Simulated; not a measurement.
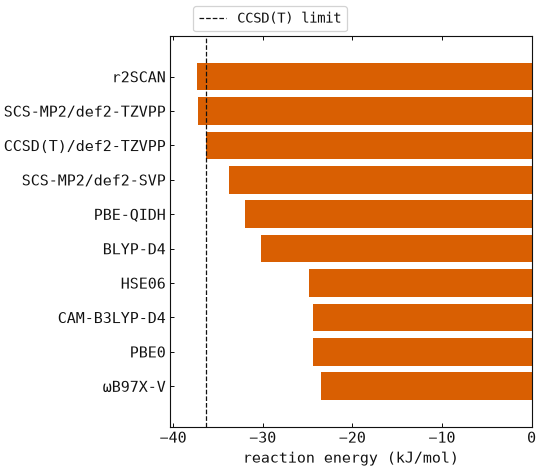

Electronic reaction energy of GaSiNH₆ (N[SiH2][GaH2]) + CH₄BCl (BCCl) → CH₅BClGa (B[CH](Cl)[GaH2]) + SiNH₅ (N[SiH3]) (SMILES in brackets) at several levels (functionals in def2-TZVPP unless a basis is named), isolated molecules at PBE0-D4 triple-zeta geometries, minima by their frequencies, no zero-point or thermal terms. The line is frozen-core CCSD(T) at the basis limit (MP2 extrapolated from triple and quadruple zeta, plus CCSD(T) less MP2 in a smaller set). PBE-QIDH holds a correlation term that converges slowly with the basis, so part of the distance to the limit is basis error. No dispersion term is added to r2SCAN, PBE-QIDH, HSE06 and PBE0. The distance of SCS-MP2/def2-TZVPP, CCSD(T)/def2-TZVPP and SCS-MP2/def2-SVP to the limit includes basis error.

> Which level comes closest to the line (CCSD(T) limit), and which misses most?

Closest CCSD(T)/def2-TZVPP (−36.3 kJ/mol), against −36.3 kJ/mol; farthest ωB97X-V (−23.5 kJ/mol).

> Give the values.

```
             level  kJ/mol  less CCSD(T) limit
            r2SCAN   −37.3                −1.0
SCS-MP2/def2-TZVPP   −37.3                −0.9
CCSD(T)/def2-TZVPP   −36.3                 0.0
  SCS-MP2/def2-SVP   −33.8                 2.5
          PBE-QIDH   −31.9                 4.4
           BLYP-D4   −30.2                 6.1
             HSE06   −24.9                11.4
      CAM-B3LYP-D4   −24.4                11.9
              PBE0   −24.3                12.0
           ωB97X-V   −23.5                12.8
     CCSD(T) limit   −36.3                 0.0
```

Caveats: no scalar relativity up to krypton; outer-core shells are correlated without core-valence functions, which makes the correlated values less sure.
